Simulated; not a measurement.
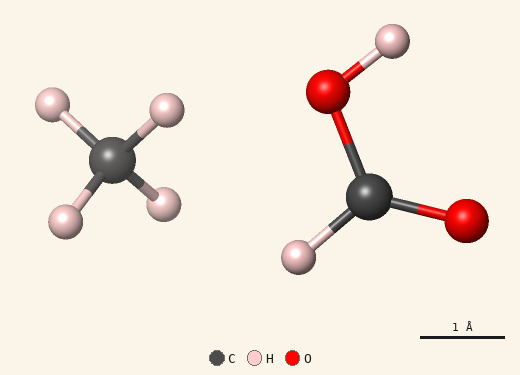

Starting structure of C2H6O2. Style: ball-and-stick. Shown from a free direction.

The calculation used RKS PBE0-D4/def2-TZVP.

Input file:
```yaml
crystal:
  periodic: [false, false, false]
  atoms:
    - {symbol: C, position_ang: [0.051033, -0.089912, -1.961202]}
    - {symbol: H, position_ang: [0.199260, -1.183517, -1.881680]}
    - {symbol: H, position_ang: [0.585254, 0.288445, -2.852915]}
    - {symbol: H, position_ang: [0.442222, 0.405752, -1.053346]}
    - {symbol: H, position_ang: [-1.029225, 0.127693, -2.064486]}
    - {symbol: O, position_ang: [0.466691, 0.790919, 1.506720]}
    - {symbol: C, position_ang: [-0.391767, -0.156610, 1.945561]}
    - {symbol: O, position_ang: [-0.285614, -0.768339, 2.982304]}
    - {symbol: H, position_ang: [1.174431, 0.864152, 2.186940]}
    - {symbol: H, position_ang: [-1.212285, -0.278482, 1.192103]}
basis:
  gaussian: {orbitals: def2-TZVP}
hamiltonian: {xc: pbe0, dispersion: d4}
relax: {f_tol: 0.005, max_steps: 200}
```

Command:
```bash
dft run in.yaml --threads 4 --pin off --events-out ev --progress --plain --max-ram 9574MiB
```

**Where does the relaxation end?**

The atom that moves furthest after the best rigid fit is H10 (0.33 Å). By element the largest moves are H 0.33 Å, O 0.20 Å, C 0.12 Å. Some distances before and after: C7–H10 1.121 → 1.099 Å, C1–H2 1.106 → 1.090 Å, O6–C7 1.352 → 1.336 Å, O6–H9 0.984 → 0.969 Å. Over 18 accepted moves (20 points after the start) the energy falls by 5.29 kJ/mol. Largest force component: 1.2 eV/Å at the start, 0.0014 eV/Å at the end. The line search rejected the trial steps at points 3, 6 of the run, counted from 0.

History of the run:

```csv
step,"E − E(0), kJ/mol","largest force component, eV/Å",note
0,0.00,1.2319,
1,-4.54,0.2914,
2,-4.88,0.2087,
3,-4.69,0.1966,rejected
4,-4.97,0.0444,
5,-4.99,0.0306,
6,-4.96,0.1555,rejected
7,-5.06,0.0181,
8,-5.12,0.0868,
9,-5.16,0.1073,
10,-5.17,0.0886,
11,-5.19,0.1022,
12,-5.25,0.0487,
13,-5.27,0.0160,
14,-5.28,0.0106,
15,-5.29,0.0157,
16,-5.29,0.0087,
17,-5.29,0.0064,
18,-5.29,0.0041,
19,-5.29,0.0060,
20,-5.29,0.0014,
```

Final geometry:

```xyz
10

C     0.0187   -0.0830   -1.9472
H     0.1775   -1.1196   -1.6496
H     0.4026    0.0639   -2.9562
H     0.5417    0.5797   -1.2584
H    -1.0480    0.1416   -1.9333
O     0.5410    0.8187    1.6500
C    -0.3345   -0.1709    1.8467
O    -0.4100   -0.8321    2.8384
H     1.0834    0.8861    2.4502
H    -0.9724   -0.2844    0.9595
```

After the run, drawn alike:

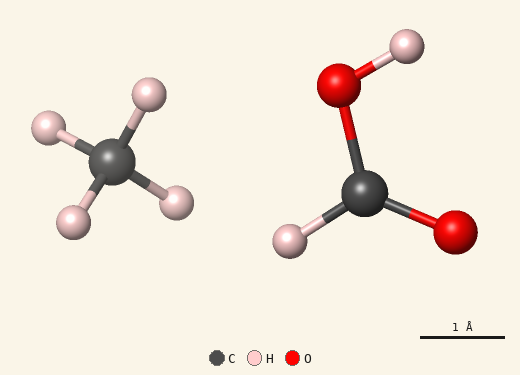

Limits of the set-up: the start holds two separate molecules, 2.6 Å apart at their closest, whose relative position is a soft coordinate.

The PBE0-D4/def2-TZVP relaxation behind this (10 atoms in its input) took 12 s of wall time on 4 threads of AMD EPYC 9R45. The host was shared with other jobs. The program was a development build.
